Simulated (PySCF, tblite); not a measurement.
**C3H9FSeSi: geometry, infrared bands and NMR shifts**

Aim: predict the infrared bands and NMR shifts of C3H9FSeSi (`CC[C@@H](F)[Se][SiH3]`).

Computed with tblite 0.8.0 and PySCF 2.14.0, with density-fitted response routines of our own, on a single molecule in the gas phase. Atoms count from 0, in the outputs and in this text.

### 1 The molecule as given

15 atoms, charge 0, multiplicity 1; geometry from: force field or distance geometry start.

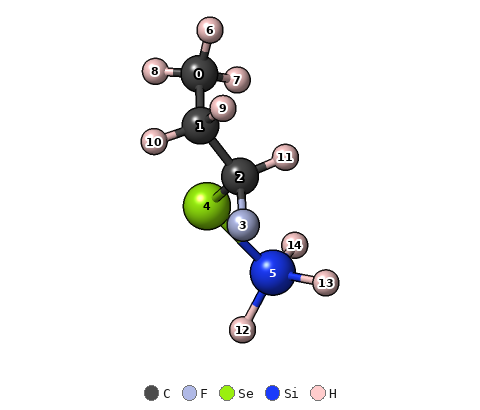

The starting geometry (carbon dark grey, fluorine light blue, selenium green, silicon blue, hydrogen pink), atoms numbered.

### 2 Optimising the geometry with GFN2-xTB

Job settings and geometry (Å):

```
{"job": {"kind": "relax", "xc": "GFN2-xTB", "basis": "xTB"}, "charge": 0, "multiplicity": 1}
C     -2.083800     0.736700    -0.265300
C     -1.652100    -0.687000    -0.069900
C     -0.197000    -0.681100     0.396100
F      0.269100    -1.931800     0.590600
Se     0.961900     0.142300    -0.923200
Si     3.045500     0.359400    -0.084600
H     -3.075300     0.877900     0.267600
H     -1.363100     1.406400     0.250300
H     -2.152600     0.985200    -1.326300
H     -2.283400    -1.120200     0.750300
H     -1.814600    -1.320300    -0.968600
H     -0.144900    -0.084300     1.315800
H      4.011900    -0.254600    -0.969300
H      3.130200    -0.231900     1.258300
H      3.343800     1.811300     0.021600
```

Started as:

```sh
OMP_NUM_THREADS=1 python probes_run.py task.json out
```

This one command runs all jobs of the session in turn.

Standard output:

```text
step      E/eV     max force
  0    -562.26257    1.636
  1    -562.37580    0.833
  2    -562.42303    0.508
  3    -562.44901    0.483
  4    -562.46857    0.312
  5    -562.47966    0.243
  6    -562.48866    0.256
  7    -562.49561    0.222
  8    -562.50284    0.200
  9    -562.51036    0.198
 10    -562.51699    0.218
 11    -562.52162    0.217
 12    -562.52554    0.179
 13    -562.53060    0.257
 14    -562.53668    0.268
 15    -562.54169    0.183
 16    -562.54478    0.147
 17    -562.54730    0.137
 18    -562.55053    0.151
 19    -562.55485    0.210
 20    -562.56000    0.202
 21    -562.56585    0.204
 22    -562.57290    0.221
 23    -562.58113    0.286
 24    -562.58836    0.256
 25    -562.59327    0.209
 26    -562.59758    0.199
 27    -562.60274    0.214
 28    -562.60839    0.245
 29    -562.61256    0.154
 30    -562.61438    0.162
 31    -562.61574    0.095
 32    -562.61672    0.075
 33    -562.61819    0.065
 34    -562.61875    0.072
 35    -562.61953    0.076
 36    -562.62056    0.099
 37    -562.62225    0.119
 38    -562.62406    0.096
 39    -562.62575    0.106
 40    -562.62748    0.113
 41    -562.63011    0.141
 42    -562.63398    0.177
 43    -562.63775    0.144
 44    -562.63964    0.139
 45    -562.64014    0.160
 46    -562.64218    0.089
 47    -562.64317    0.089
 48    -562.64502    0.101
 49    -562.64613    0.079
 50    -562.64707    0.073
 51    -562.64770    0.064
 52    -562.64834    0.050
 53    -562.64889    0.049
 54    -562.64928    0.051
 55    -562.64962    0.069
 56    -562.65000    0.069
 57    -562.65046    0.056
 58    -562.65104    0.039
 59    -562.65132    0.038
 60    -562.65166    0.042
 61    -562.65190    0.042
 62    -562.65213    0.039
 63    -562.65239    0.046
 64    -562.65271    0.047
 65    -562.65307    0.049
 66    -562.65349    0.042
 67    -562.65406    0.043
 68    -562.65467    0.050
 69    -562.65510    0.044
 70    -562.65541    0.048
 71    -562.65569    0.030
 72    -562.65596    0.034
 73    -562.65624    0.036
 74    -562.65645    0.037
 75    -562.65661    0.040
 76    -562.65676    0.039
 77    -562.65695    0.033
 78    -562.65721    0.037
 79    -562.65744    0.022
 80    -562.65758    0.020
 81    -562.65766    0.021
 82    -562.65775    0.021
 83    -562.65786    0.023
 84    -562.65800    0.022
 85    -562.65810    0.020
 86    -562.65816    0.019
 87    -562.65820    0.018
 88    -562.65825    0.016
 89    -562.65830    0.020
 90    -562.65836    0.022
 91    -562.65842    0.017
 92    -562.65846    0.015
 93    -562.65849    0.014
 94    -562.65854    0.015
 95    -562.65860    0.022
 96    -562.65866    0.023
 97    -562.65870    0.016
 98    -562.65874    0.014
 99    -562.65879    0.019
100    -562.65887    0.023
101    -562.65899    0.028
102    -562.65912    0.031
103    -562.65924    0.033
104    -562.65936    0.031
105    -562.65954    0.039
106    -562.65988    0.061
107    -562.66044    0.086
108    -562.66116    0.092
109    -562.66201    0.075
110    -562.66281    0.063
111    -562.66360    0.072
112    -562.66265    0.191
113    -562.66473    0.066
114    -562.66525    0.047
115    -562.66367    0.216
116    -562.66597    0.030
117    -562.66627    0.034
118    -562.66562    0.156
119    -562.66668    0.036
120    -562.66687    0.036
121    -562.66691    0.108
122    -562.66734    0.031
123    -562.66752    0.029
124    -562.66806    0.069
125    -562.66844    0.034
126    -562.66888    0.038
127    -562.66720    0.200
128    -562.66958    0.057
129    -562.67011    0.047
130    -562.66865    0.240
131    -562.67097    0.047
132    -562.67156    0.041
133    -562.66926    0.266
134    -562.67261    0.049
135    -562.67322    0.052
136    -562.66959    0.273
137    -562.67438    0.047
138    -562.67490    0.047
139    -562.67496    0.141
140    -562.67601    0.049
141    -562.67631    0.041
142    -562.67710    0.065
143    -562.67748    0.058
144    -562.67787    0.061
145    -562.67857    0.066
146    -562.67901    0.053
147    -562.67942    0.055
148    -562.67996    0.049
149    -562.68032    0.049
150    -562.68091    0.062
151    -562.68164    0.086
152    -562.68262    0.085
153    -562.68323    0.089
154    -562.68369    0.064
155    -562.68410    0.052
156    -562.68455    0.040
157    -562.68495    0.029
158    -562.68515    0.026
159    -562.68533    0.037
160    -562.68548    0.035
161    -562.68562    0.032
162    -562.68571    0.021
163    -562.68577    0.032
164    -562.68582    0.027
165    -562.68587    0.022
166    -562.68592    0.021
167    -562.68599    0.021
168    -562.68607    0.021
169    -562.68616    0.022
170    -562.68626    0.022
171    -562.68637    0.022
172    -562.68653    0.029
173    -562.68676    0.038
174    -562.68708    0.046
175    -562.68748    0.049
176    -562.68795    0.051
177    -562.68846    0.048
178    -562.68892    0.044
179    -562.68928    0.046
180    -562.68954    0.039
181    -562.68961    0.050
182    -562.68989    0.035
183    -562.69000    0.017
184    -562.69010    0.013
185    -562.69012    0.011
186    -562.69014    0.007
```

Relaxation path: (not every step is listed)

| step | energy from step 0 (eV) | largest force (eV/Å) |
| --- | --- | --- |
| 0 | 0.0000 | 1.6357 |
| 1 | -0.1132 | 0.8329 |
| 2 | -0.1605 | 0.5078 |
| 3 | -0.1864 | 0.4833 |
| 4 | -0.2060 | 0.3117 |
| 5 | -0.2171 | 0.2425 |
| 6 | -0.2261 | 0.2558 |
| 7 | -0.2330 | 0.2217 |
| 8 | -0.2403 | 0.2001 |
| 25 | -0.3307 | 0.2093 |
| 42 | -0.3714 | 0.1769 |
| 59 | -0.3888 | 0.0383 |
| 76 | -0.3942 | 0.0387 |
| 93 | -0.3959 | 0.0140 |
| 110 | -0.4002 | 0.0631 |
| 127 | -0.4046 | 0.1998 |
| 144 | -0.4153 | 0.0609 |
| 161 | -0.4230 | 0.0323 |
| 178 | -0.4264 | 0.0441 |
| 181 | -0.4270 | 0.0505 |
| 182 | -0.4273 | 0.0352 |
| 183 | -0.4274 | 0.0171 |
| 184 | -0.4275 | 0.0131 |
| 185 | -0.4275 | 0.0108 |
| 186 | -0.4276 | 0.0072 |

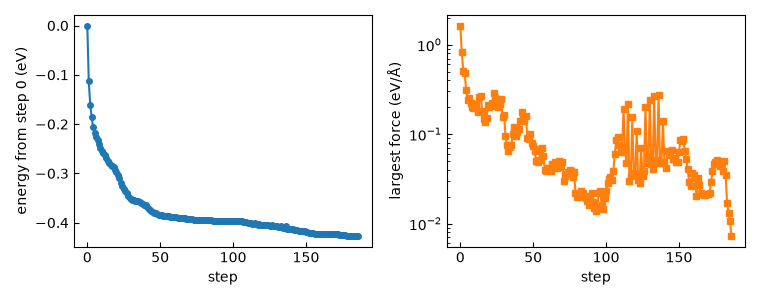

Energy and largest force along the relaxation.

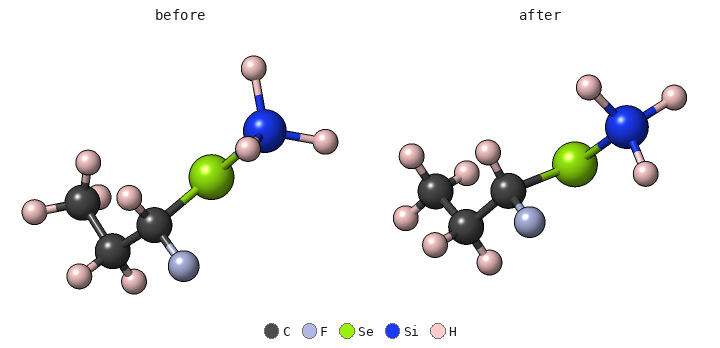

The geometry before (left) and after (right).

Close pairs (by a distance rule), those that changed most:

| bond | before (Å) | after (Å) | change (Å) |
| --- | --- | --- | --- |
| C2–Se4 | 1.939 | 1.992 | +0.052 |
| C0–H6 | 1.134 | 1.086 | -0.048 |
| C1–H9 | 1.122 | 1.094 | -0.028 |
| Se4–Si5 | 2.256 | 2.284 | +0.028 |
| Si5–H14 | 1.486 | 1.462 | -0.024 |
| C0–H7 | 1.111 | 1.088 | -0.023 |
| C2–F3 | 1.349 | 1.370 | +0.021 |
| C0–C1 | 1.500 | 1.521 | +0.020 |

The next job starts from the end point, and lists it.

### 3 Infrared spectrum with GFN2-xTB

Job settings and geometry (Å):

```
{"job": {"kind": "ir", "xc": "GFN2-xTB", "basis": "xTB"}, "charge": 0, "multiplicity": 1}
C     -2.248564     0.675559    -0.348669
C     -1.542498    -0.562772     0.181065
C     -0.078579    -0.293341     0.467491
F      0.485025    -1.370918     1.097758
Se     0.974754     0.056432    -1.186571
Si     3.028384     0.052985    -0.186408
H     -3.293263     0.455562    -0.549671
H     -2.195841     1.487198     0.373614
H     -1.780333     1.006396    -1.274752
H     -2.006810    -0.896344     1.113767
H     -1.614799    -1.377637    -0.543594
H      0.062756     0.567396     1.133795
H      3.920294     0.501155    -1.245639
H      3.325184    -1.293029     0.285411
H      2.959878     0.999346     0.925693
```

Standard output:

```text
mode    cm-1     km/mol
  1      26.2      3.26
  2      80.7      0.31
  3      86.6      0.20
  4     105.3      1.85
  5     178.9      0.84
  6     226.6      1.30
  7     274.4      6.66
  8     343.4      4.41
  9     370.3     34.20
 10     455.2      8.15
 11     511.5     33.28
 12     524.9     15.19
 13     548.7     10.33
 14     738.8    156.38
 15     747.5    666.29
 16     773.0    158.02
 17     831.8     11.61
 18     921.6     42.78
 19    1013.0     99.19
 20    1051.5     17.47
 21    1101.0      6.15
 22    1116.8      9.09
 23    1192.6     43.06
 24    1238.3     22.06
 25    1266.0      7.77
 26    1334.7      7.20
 27    1412.7      8.47
 28    1470.6      4.97
 29    1490.4      7.26
 30    1492.6      4.22
 31    2272.4    228.15
 32    2319.5    172.17
 33    2332.8    249.74
 34    2885.1     27.98
 35    2958.3     25.65
 36    2978.2     12.85
 37    3019.4     36.41
 38    3035.6     29.27
 39    3051.5     23.15
```

The strongest bands and the atoms that carry them (share of the mass-weighted mode):

| cm⁻¹ | km/mol | atoms |
| --- | --- | --- |
| 739 | 156.4 | H12 58 %, H14 24 %, H13 14 % |
| 748 | 666.3 | H12 36 %, H14 29 %, H13 27 % |
| 773 | 158.0 | H13 50 %, H14 43 % |
| 1013 | 99.2 | C2 40 %, F3 22 %, H11 17 % |
| 1193 | 43.1 | H11 49 %, C1 13 % |
| 2272 | 228.2 | H14 96 % |
| 2320 | 172.2 | H13 90 % |
| 2333 | 249.7 | H12 89 % |

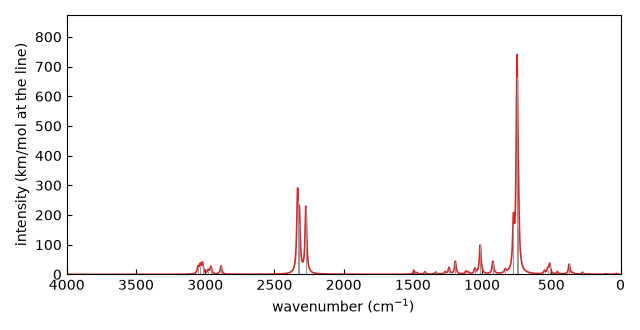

The infrared spectrum from these modes, unscaled. Lines are broadened to a width of 14 cm⁻¹ (Lorentzian).

### 4 Nuclear shieldings: PBE0/pcSseg-1

Settings changed since step 3:

```diff
@@ -1,2 +1,2 @@
-{"job": {"kind": "ir", "xc": "GFN2-xTB", "basis": "xTB"}, "charge": 0, "multiplicity": 1}
+{"job": {"kind": "nmr", "xc": "PBE0", "basis": "pcSseg-1"}, "charge": 0, "multiplicity": 1}
 C     -2.248564     0.675559    -0.348669
```

Method: GIAO PBE0/pcSseg-1 NMR shielding, non-relativistic, gas phase.

Standard output:

```text
coarse grid: 56832 points
cycle   1  E = -2909.6375326560  dE = -6.299e-01  |g| = 8.137e-01  |ddm| = 3.431e+00
cycle   2  E = -2909.6098922969  dE =  2.764e-02  |g| = 7.670e-01  |ddm| = 7.995e-01
cycle   3  E = -2909.6912550385  dE = -8.136e-02  |g| = 2.058e-01  |ddm| = 5.441e-01
cycle   4  E = -2909.6975896387  dE = -6.335e-03  |g| = 4.573e-02  |ddm| = 1.367e-01
cycle   5  E = -2909.6979459761  dE = -3.563e-04  |g| = 1.091e-02  |ddm| = 4.347e-02
cycle   6  E = -2909.6979772562  dE = -3.128e-05  |g| = 1.564e-03  |ddm| = 1.132e-02
cycle   7  E = -2909.6979776555  dE = -3.994e-07  |g| = 7.589e-04  |ddm| = 2.097e-03
final grid: 118576 points
cycle   8  E = -2909.6979294075  dE =  9.360e-08  |g| = 1.103e-03  |ddm| = 2.340e-03
cycle   9  E = -2909.6979290876  dE =  3.200e-07  |g| = 1.595e-03  |ddm| = 2.576e-03
cycle  10  E = -2909.6979296965  dE = -6.089e-07  |g| = 8.379e-05  |ddm| = 1.540e-03
cycle  11  E = -2909.6979296977  dE = -1.175e-09  |g| = 9.702e-06  |ddm| = 7.791e-05
cycle  12  E = -2909.6979296977  dE = -3.229e-11  |g| = 5.117e-06  |ddm| = 1.204e-05
converged SCF energy = -2909.6979296977

GIAO shielding tensors (ppm)
atom      isotropic    diamagn.    paramagn.     s11        s22        s33       span
  0 C      174.850     248.037     -73.187    166.822    171.730    185.997     19.175
  1 C      151.245     247.647     -96.401    135.922    146.162    171.652     35.730
  2 C       76.608     245.825    -169.217     31.369     74.550    123.906     92.538
  3 F      339.380     475.546    -136.166    293.723    331.482    392.934     99.211
  4 Se    1829.065    3002.969   -1173.904   1261.454   1626.681   2599.061   1337.607
  5 Si     410.987     879.526    -468.539    370.040    410.566    452.355     82.314
  6 H       30.488      27.660       2.828     25.873     27.143     38.449     12.576
  7 H       30.923      29.874       1.049     26.690     28.560     37.520     10.831
  8 H       30.626      30.481       0.145     24.620     32.645     34.614      9.993
  9 H       29.397      29.961      -0.564     24.550     27.991     35.651     11.102
 10 H       29.625      30.849      -1.223     25.701     29.177     33.997      8.296
 11 H       25.664      32.350      -6.686     22.430     25.006     29.555      7.125
 12 H       27.098      28.351      -1.253     23.146     24.584     33.565     10.419
 13 H       26.873      28.671      -1.798     22.117     25.220     33.283     11.166
 14 H       26.907      28.941      -2.034     22.695     24.886     33.141     10.446
```

Wall time 59 s (1 thread of Arm Neoverse N1, shared host); peak memory 0.86 GiB.

Shifts follow as δ = σ(reference) − σ, with reference shieldings (ppm) from runs at the same level and on the same kind of geometry: ¹H TMS 31.72, ¹³C TMS 186.9, ²⁹Si TMS 349.2, ¹⁹F CFCl3 170.9, ⁷⁷Se Me2Se 1758. The references are single molecules in the gas phase, so shifts against H2O, NH3, PH3, H3PO4 or CFCl3 are not on the usual liquid scales and can be off by tens of ppm. Atoms listed in one row are averaged.

| atoms | environment | σ (ppm) | δ (ppm) |
| --- | --- | --- | --- |
| C2 | sp3 CH bonded to F and Se | 76.6 | 110.3 |
| C1 | sp3 CH2 | 151.2 | 35.7 |
| C0 | methyl carbon | 174.8 | 12.1 |
| H11 | hydrogen on an sp3 CH bonded to F and Se | 25.66 | 6.05 |
| H12, H13, H14 | hydrogen on a silicon bonded to Se | 26.96 | 4.76 |
| H9 | hydrogen on an sp3 CH2 | 29.40 | 2.32 |
| H10 | hydrogen on an sp3 CH2 | 29.63 | 2.09 |
| H6, H7, H8 | hydrogen on a methyl carbon | 30.68 | 1.04 |
| F3 | fluorine on an sp3 carbon | 339.4 | -168.4 |
| Se4 | selenium bonded to C, Si | 1829 | -71 |
| Si5 | silicon bonded to Se, 3 H | 411.0 | -61.8 |

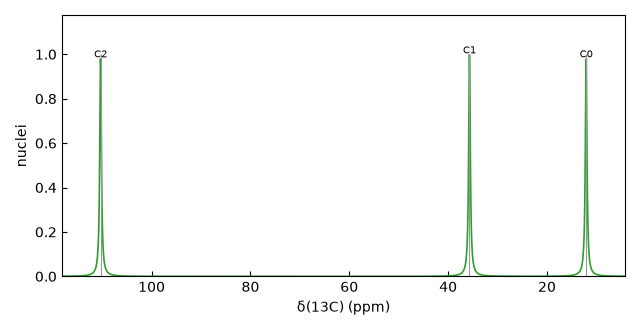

¹³C lines at the computed shifts, without couplings. Lines are broadened to a width of 0.39 ppm (Lorentzian).

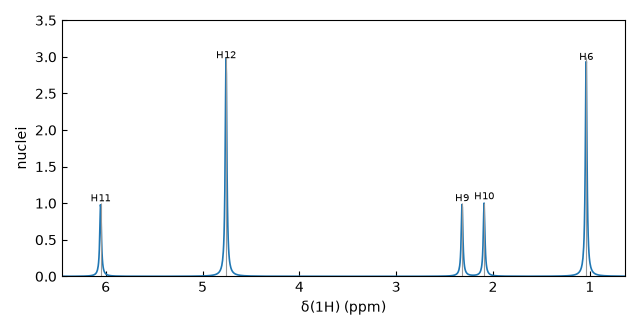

¹H lines at the computed shifts, without couplings. Lines are broadened to a width of 0.02 ppm (Lorentzian).

The run also stored atomic charges by several schemes (e):

| atoms | Mulliken | IAO | Hirshfeld | ESP fit |
| --- | --- | --- | --- | --- |
| C0 | -0.29 | -0.42 | -0.12 | -0.32 |
| C1 | -0.24 | -0.27 | -0.08 | 0.15 |
| C2 | 0.10 | 0.09 | 0.05 | -0.18 |
| F3 | -0.31 | -0.31 | -0.10 | -0.15 |
| Se4 | -0.37 | -0.14 | -0.06 | -0.22 |
| Si5 | 0.52 | 0.49 | 0.27 | 0.23 |

Mulliken charges:

C0 -0.29; C1 -0.24; C2 0.10; F3 -0.31; Se4 -0.37; Si5 0.52; H6 0.13; H7 0.11; H8 0.13; H9 0.14; H10 0.14; H11 0.14; H12 -0.07; H13 -0.05; H14 -0.08

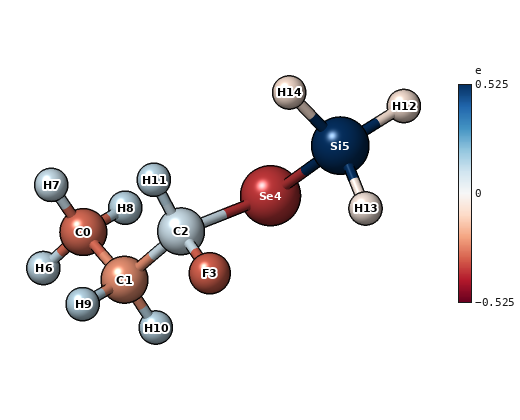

Mulliken charges, as colours on the atoms.

Mayer bond orders: C0–C1 1.05, C1–C2 1.01, C2–F3 0.86, C2–Se4 0.99, Se4–Si5 0.92.

The fields below are evaluated on a grid from the run's orbitals.

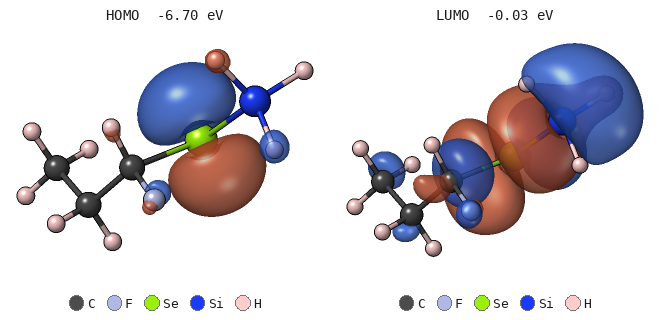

PBE0/pcSseg-1 orbitals near the gap, drawn at the value that encloses 70 % of each; the two colours are the two signs.

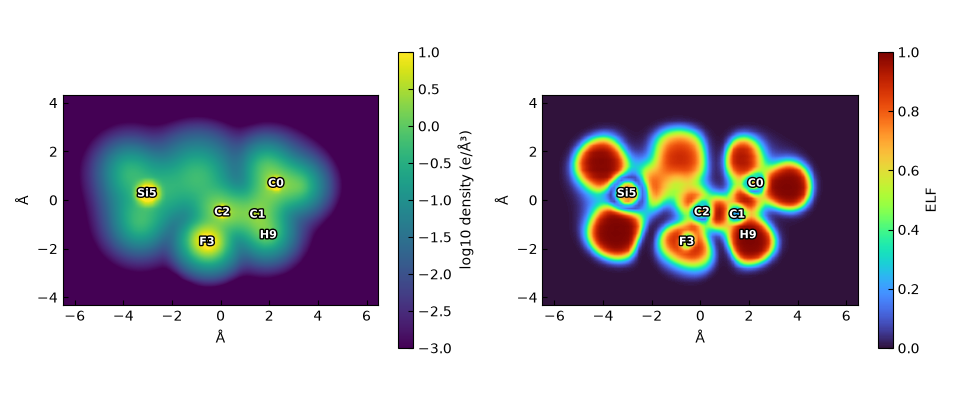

Density (left) and ELF (right) in a plane through or near 6 of the atoms.

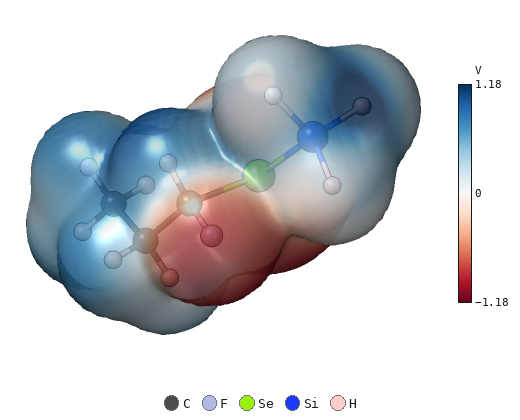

The potential that a unit positive charge feels on the 0.002 e/bohr³ surface, from -0.96 V near F3 to 1.18 V near H12.

### 5 Results

| quantity | value |
| --- | --- |
| strongest single infrared mode (GFN2-xTB) | 748 cm⁻¹, 666 km/mol |
| zero-point energy (GFN2-xTB) | 68.3 kcal/mol |
| ¹³C shifts against TMS (PBE0/pcSseg-1) | 110.3, 35.7, 12.1 ppm |
| ¹H shifts against TMS (PBE0/pcSseg-1, means over atoms taken as alike) | 6.05, 4.76, 2.32, 2.09, 1.04 ppm |
| ¹⁹F shifts against CFCl3 (PBE0/pcSseg-1) | -168.4 ppm |
| ⁷⁷Se shifts against Me2Se (PBE0/pcSseg-1) | -71 ppm |
| ²⁹Si shifts against TMS (PBE0/pcSseg-1) | -61.8 ppm |
| surface potential, least and greatest | -0.96 V and 1.18 V |

In words: The optimisation took 186 steps and gained 0.428 eV; among the close pairs (by a distance rule), C2–Se4 changed most, from 1.939 to 1.992 Å. No mode is imaginary among the 39: a minimum at this level. The strongest single mode, at 748 cm⁻¹, has its largest shares on H12, H14 and H13 (the list is cut at 3 atoms). Unscaled tight-binding wavenumbers are off by several per cent, some by more. Its intensities can rank the bands wrongly. C2 (sp3 CH bonded to F and Se) lies farthest downfield among carbon, at 110.3 ppm; pulled downfield by the heteroatom. H11 (hydrogen on an sp3 CH bonded to F and Se) lies farthest downfield among hydrogen, at 6.05 ppm; its carbon carries F, hence the downfield position. At PBE0/pcSseg-1: The largest span, 1338 ppm, is at Se4, where the paramagnetic term is -1174 ppm. Spin-orbit coupling is left out, which matters for shieldings and couplings at and beside the heavy atoms.
